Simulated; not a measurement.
Run report: W₂C, single-point calculation

System: W₂C (slab, 6 atoms in the cell).
Method: DFT, PBE, dispersion d3bj, plane waves, PAW, no spin polarisation.

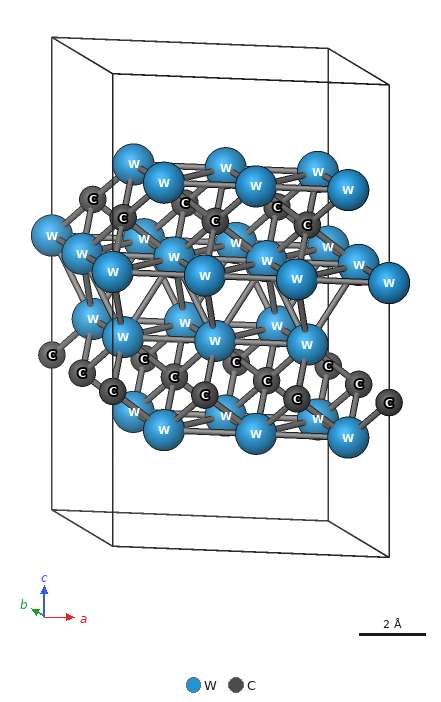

Figure 1. The structure as given in the input (ball-and-stick view of the 3 × 2 repeat of the cell, with the vacuum cut short, seen slightly off an axis). An atom can appear more than once, as a periodic image.

## Input
```yaml
crystal:
  lattice:
    - [2.8571828323, 0.0, 0.0]
    - [-1.4285914162, 2.474392916, 0.0]
    - [0.0, 0.0, 43.2425528237]
  atoms:
    - { symbol: W, position: [0.3333333333, 0.6666666667, 0.4726546716] }
    - { symbol: W, position: [0.6666666667, 0.3333333333, 0.411040056] }
    - { symbol: C, position: [0.0, 0.0, 0.4414434893] }
    - { symbol: W, position: [0.6666666667, 0.3333333333, 0.588959728] }
    - { symbol: W, position: [0.0, 0.0, 0.5273455358] }
    - { symbol: C, position: [0.3333333333, 0.6666666667, 0.5585565194] }
  periodic: [true, true, false]
kpoints:
  mp_grid: { grid: [18, 18, 1] }
hamiltonian:
  xc: pbe
  dispersion: d3bj
scf:
  occupations: { method: gaussian, width: 0.1 }
output:
  forces: true
  eigenvalues: true
  stress: true
accuracy: high
```

Run on 2 threads of Arm Neoverse V2, 24 GiB of memory available, shared host.

Command:
```bash
dft run input.yaml --threads 2 --pin off --max-ram 5120MiB --backend cpu --events-out ev --progress --plain --runs-dir out
```

## Log
```
Warning: the atoms were moved onto the symmetric positions of the space group found under crystal.symmetry.tolerance 1.0e-5 (fractional; no operation is sought that the atoms, as they stand in a round, miss by more than twice it, and no atom is moved by as much as it), and the run uses the moved positions. Before a round's move an operation carried an atom to 9.34e-6 Å from where it should land, the largest such distance. Atom 1 (counting from 0) moved farthest, by 4.67e-6 Å; the longest move in fractions of the cell, of whichever atom, is 0.01 of the tolerance, in 1 round. To run the atoms as typed, lower crystal.symmetry.tolerance until the operations that they miss are no longer found, or set crystal.symmetry.detect: false (a key that needs symmetry detection or time reversal refuses this as the deck is read). The positions used, in the order of the run's atom list: position: [0.3333333333333333, 0.6666666666666666, 0.4726545679]; position: [0.6666666666666666, 0.3333333333333333, 0.411040164]; position: [0.0, 0.0, 0.44144348495]; position: [0.6666666666666666, 0.3333333333333333, 0.5889598359999999]; position: [0.0, 0.0, 0.5273454321]; position: [0.3333333333333333, 0.6666666666666666, 0.5585565150499999]; The lattice was moved too: crystal.lattice keeps the space group found at crystal.symmetry.tolerance 1.0e-5 only nearly: the operation that it misses by the most changes a squared length by the fraction 4.04e-11. The run uses the lattice that is a stretch of the typed one, with no rotation, onto the one that keeps every operation to a double's rounding (on a very oblique basis the stretch itself rounds by more); the deck's lattice vector that moved farthest moved by 3.32e-11 Å. To run the lattice as typed, set crystal.symmetry.detect: false, as for the atoms. crystal.lattice made exact, in Å and degrees: [[2.8571828322835033, 2.8867496546578562e-11, 0.0], [-1.4285914161667517, 2.4743929159998532, 0.0], [0.0, 0.0, 43.2425528237]]. Pasted over the deck's crystal.lattice, beside positions in fractional coordinates, it runs the same cell (given as lengths and angles, that cell in the form's own orientation, a rigid turn of the misfit's size from the one run here, for which a checkpoint.post_process_only pass over this run's state can be refused: where this run relaxes nothing, give such a pass this deck's own crystal.lattice, as typed; behind a relaxation, as crystal.lattice, the state's own cell, identity.cell in its checkpoint.json), and a matrix so pasted ends this notice, except on a very skew basis of the lattice, where the rounding of the pasted numbers themselves can read as a misfit: the cell is then moved again, and that move is told again. The lattice as run is in this notice's lattice.as_run_ang field (Run.prep()["deck_notices"] in Python, the deck_notice line of an events file, deck_notices of dft run --dry-run=json, or deck_notices in record.json in the deck's checkpoint.write directory).
Engine: dft, aarch64-unknown-linux-gnu
Pseudopotentials: kind: paw
Pseudopotential: W, paw, valence charge 14, recommended cutoff 420 eV (normal), W.paw
Pseudopotential: C, paw, valence charge 4, recommended cutoff 420 eV (normal), C.paw
Functional definition: PBE
  parameter kappa = 0.804
  parameter beta = 0.06672455060314922
  exchange = pbe_x(kappa = kappa, mu = beta*pi^2/3)
  correlation = pbe_c(beta = beta)
Crystal: 6 atoms, lattice volume = 305.716 Å³
Basis set: ecut = 420 eV, 6013 PW (Γ), exchange–correlation on 48×48×720 points (8 copies of the dense FFT grid, shifted against one another)
Bands: 39, of which v1, the nominal top of the filled ones, is band 32 counted from 1 (31 counted from 0)
Symmetry: 12 space group operations
Space group: P-3m1 (ITA 164), of the structure as read, at distance tolerance 6.7e-5 Å
k-points: 37 of 324
Non-local potential: W, projectors of the file, l = 0: 3, l = 1: 2, l = 2: 2, l = 3: 1
Non-local potential: C, projectors of the file, l = 0: 2, l = 1: 2, l = 2: 1
PAW form: soft (Blöchl's): semilocal exchange-correlation on the pseudo side does not see the compensation charge
PAW one-centre angular grid: W, 590 points (default); XC on 64 Gauss nodes
PAW one-centre angular grid: C, 110 points (default); XC on 64 Gauss nodes
Initial density: superposition of atomic densities (neutral atoms: chi_scale 0, normalization atom), corrected by the library's trained network
Initial wavefunctions: pseudopotential atomic-orbital guess
Functional: x = pbe(κ = 0.804, μ = 0.2195149727645171), c = pbe(β = 0.06672455060314922)
SCF iter   1: F=—  HF=-42040.502196 eV  |F-HF|=—  |Δ(HF+E_count)|=         —  Δρ=6.16e-3  dr2=8.61e-1  ethr=1.77e-3  ⟨swp⟩=12.9  Hψ=10568  notcnv=0
preconditioner: auto → LDOS  [metal: Δε(μ)=0.017 eV  Ē_g=6.878 eV  σ=0.100 eV  W_gap=0.09  n_scr=28 (ndim 8)  ℏωp=12.0 eV  f_vac=0.719  D(μ)=3.30/eV (n_scr^D=18)  β→1.0]
SCF iter   2: F=—  HF=-42040.462836 eV  |F-HF|=—  |Δ(HF+E_count)|=   3.94e-2  Δρ=1.73e-3  dr2=2.90e-2  ethr=1.34e-3  ⟨swp⟩=3.0  Hψ=2183  notcnv=0  defer=68
SCF iter   3: F=—  HF=-42040.465041 eV  |F-HF|=—  |Δ(HF+E_count)|=   2.20e-3  Δρ=9.97e-4  dr2=1.39e-2  ethr=4.52e-5  ⟨swp⟩=4.2  Hψ=3807  notcnv=0  defer=68
SCF iter   4: F=—  HF=-42040.463276 eV  |F-HF|=—  |Δ(HF+E_count)|=   1.76e-3  Δρ=2.98e-4  dr2=1.03e-3  ethr=2.18e-5  ⟨swp⟩=3.6  Hψ=3045  notcnv=0  defer=68
SCF iter   5: F=—  HF=-42040.463153 eV  |F-HF|=—  |Δ(HF+E_count)|=   1.24e-4  Δρ=5.68e-5  dr2=1.96e-5  ethr=1.61e-6  ⟨swp⟩=3.5  Hψ=3153  notcnv=0  defer=68
SCF iter   6: F=—  HF=-42040.463097 eV  |F-HF|=—  |Δ(HF+E_count)|=   5.54e-5  Δρ=1.52e-5  dr2=1.89e-6  ethr=3.07e-8  ⟨swp⟩=3.7  Hψ=3457  notcnv=0  defer=63
SCF iter   7: F=—  HF=-42040.463098 eV  |F-HF|=—  |Δ(HF+E_count)|=   4.91e-7  Δρ=3.82e-6  dr2=1.27e-7  ethr=2.95e-9  ⟨swp⟩=4.0  Hψ=3316  notcnv=0  defer=63
iter 8 met the thresholds in force, and the SCF goes on for the forces or the stress (scf.convergence.dr2_threshold)
SCF iter   8: F=-42040.463098 eV  HF=-42040.463098 eV  |F-HF|=2.58e-8  |Δ(HF+E_count)|=   6.69e-9  Δρ=1.26e-6  dr2=3.63e-9  ethr=1.56e-10  ⟨swp⟩=20.6  Hψ=10090  notcnv=0
SCF iter   9: F=—  HF=-42040.463098 eV  |F-HF|=—  |Δ(HF+E_count)|=   2.52e-8  Δρ=5.82e-7  dr2=1.95e-9  ethr=5.67e-12  ⟨swp⟩=2.3  Hψ=2506  notcnv=0
SCF iter  10: F=—  HF=-42040.463098 eV  |F-HF|=—  |Δ(HF+E_count)|=   1.19e-9  Δρ=1.43e-7  dr2=1.13e-10  ethr=3.04e-12  ⟨swp⟩=4.1  Hψ=3553  notcnv=0
SCF iter  11: F=-42040.463098 eV  HF=-42040.463098 eV  |F-HF|=2.18e-11  |Δ(HF+E_count)|=   1.34e-9  Δρ=3.54e-8  dr2=1.88e-12  ethr=1.00e-12  ⟨swp⟩=9.5  Hψ=8487  notcnv=0
SCF 1 converged in 11 iterations: F = -42040.463098 eV  dr2 = 1.88e-12
  greatest PAW one-centre occupation: 1.000 electrons in one spin orbital (limit 2), on the W atom at site 4 (counted from 0), in its partial waves of l = 0
```

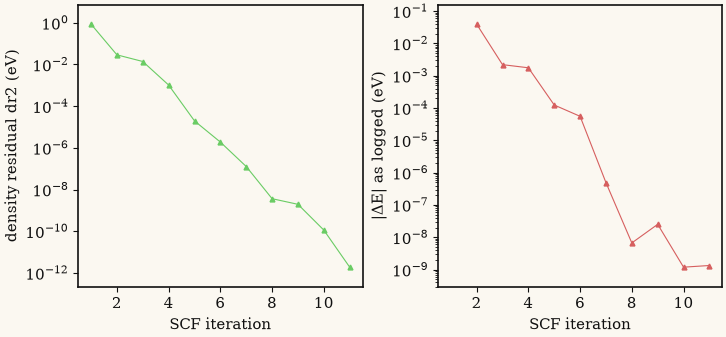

Figure 2. Convergence of the self-consistent field: density residual dr2 and size of the energy change against the SCF iteration. The residual falls at every step.

```
SCF converged after 11 iterations
Free energy (F): -42040.463098 eV
Harris-Foulkes:  -42040.463098 eV  (|F-HF|=2.18e-11)
Internal energy: -42040.450689 eV  (E = F + TS)
E sigma→0 (E₀):  -42040.456893 eV
Entropy (-TS):   -0.012409 eV (-2.068 meV/atom)
Fermi energy:    -5.319674 eV
--- Per-component energies (eV) ---
  E_band       = -2003.401523
  E_kinetic    = 1987.839303
  E_local      = -397288.478050  (includes V_loc(G=0)·N_el)
  E_nonlocal   = 55.556702
  E_hartree    = 197415.952990
  E_xc         = -1165.860077
  E_vxc        = -1076.912869  (∫ρ·V_xc dr)
  E_paw        = -34448.368483  (= ΣΔE_a)
  E_vpaw       = -513.312372  (= ΣTr[D̂ρ^β])
  E_aug_tail   = -0.000250  (compensation charges beyond the density's cutoff)
  E_ewald      = 191405.455466
  E_disp       = -2.548289  (pairwise vdW)
  E_smearing   = -0.012409  (= −TS)
  E_closure    = -0.000000  (closes the sum)
  Σ components = -42040.463098   (vs F -42040.463098, Δ=0.00e0)
--- Forces (eV/Å), atoms counted from 1 ---
  atom   1  W      0.00000000    -0.00000000    -0.00049348
  atom   2  W      0.00000000    -0.00000000    -0.00197260
  atom   3  C      0.00000000     0.00000000     0.00293874
  atom   4  W      0.00000000     0.00000000     0.00197260
  atom   5  W      0.00000000     0.00000000     0.00049348
  atom   6  C     -0.00000000    -0.00000000    -0.00293874
  max |Σ_I F_I| component: 9.25e-18 eV/Å
--- 2D stress c σ (N/m, compression-positive) ---
        8.209826       0.000000       0.000000
        0.000000       8.209826       0.000000
        0.000000       0.000000       0.000000
  P = ½ c Tr σ = 8.2098 N/m
--- Band table (eV; the first three rows and the last of 37) ---
  k-point 0: bands = ["-79.4279", "-79.4277", "-79.3253", "-79.2800", "-44.1162", "-43.9798", "-43.7822", "-43.4121", "-43.1962", "-43.1962", "-43.1908", "-43.1908", "-43.1747", "-43.1747", "-43.1141", "-43.1141", "-19.4834", "-19.2055", "-14.0522", "-13.6035", "-9.4942", "-9.3652", "-9.2079", "-9.2079", "-9.0456", "-9.0456", "-7.4180", "-6.2314", "-6.2314", "-6.2172", "-6.2151", "-6.2048", "-6.2048", "-4.4112", "-4.4112", "-3.9524", "-3.9524", "-3.6985", "-3.6985"]
  k-point 1: bands = ["-79.4257", "-79.4255", "-79.3228", "-79.2781", "-44.1078", "-43.9751", "-43.7791", "-43.4161", "-43.2253", "-43.2194", "-43.2042", "-43.1984", "-43.1977", "-43.1808", "-43.1427", "-43.1194", "-19.4172", "-19.1506", "-13.9358", "-13.4938", "-9.6938", "-9.3039", "-9.2199", "-9.1821", "-9.1626", "-9.0266", "-7.4306", "-6.4390", "-6.3896", "-6.2050", "-6.1875", "-6.1433", "-6.0913", "-4.8425", "-4.5968", "-4.0741", "-3.8659", "-3.8214", "-3.7544"]
  k-point 2: bands = ["-79.4195", "-79.4194", "-79.3158", "-79.2728", "-44.0837", "-43.9622", "-43.7709", "-43.4344", "-43.3077", "-43.3002", "-43.2619", "-43.2269", "-43.2231", "-43.2173", "-43.1985", "-43.1350", "-19.2281", "-18.9939", "-13.6034", "-13.1828", "-10.1691", "-9.6852", "-9.1262", "-9.1208", "-9.0791", "-8.9900", "-7.5263", "-6.9526", "-6.7422", "-6.2678", "-6.1740", "-5.8894", "-5.7628", "-5.3547", "-4.7834", "-4.2632", "-3.9877", "-3.8742", "-3.5070"]
  k-point 36: bands = ["-79.3471", "-79.3471", "-79.2219", "-79.2219", "-43.9109", "-43.9109", "-43.8914", "-43.8376", "-43.8376", "-43.8101", "-43.7972", "-43.7972", "-43.7065", "-43.6408", "-43.4661", "-43.4661", "-17.0801", "-17.0801", "-12.1512", "-12.0677", "-12.0677", "-11.8273", "-10.6302", "-10.6302", "-8.4611", "-7.8469", "-7.8469", "-6.6780", "-6.6780", "-6.3681", "-6.3681", "-5.5281", "-4.0130", "-3.2904", "-2.7658", "-2.5856", "-2.5856", "-1.9611", "-1.9611"]
```

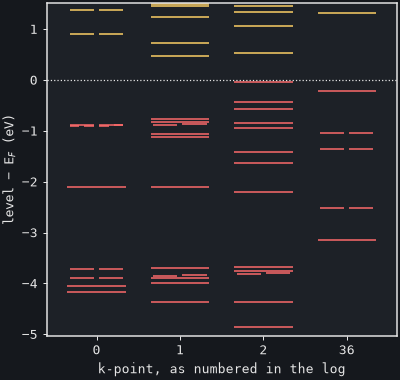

Figure 3. Kohn–Sham levels near the Fermi level (dotted) at the few k-points that the log prints; levels within 0.02 eV of each other stand side by side. The system is metallic on the full mesh.

## Key numbers

| quantity | value |
| --- | --- |
| outcome | converged |
| electrons treated | 64 |
| free energy | −42040.4631 eV |
| Fermi energy | −5.320 eV |
| gap on the k-point mesh | none (metallic) |
| largest force (length of the vector) | 0.003 eV/Å |
| wall time | 18 s (CPU time 36 s) |
| peak memory | 0.76 GiB |

## Notes

Settings chosen away from the usual ones: accuracy set to high; basis.ecutwfc removed. The program warns: the structure was made exactly symmetric. Spin–orbit coupling is left out, which matters for W.
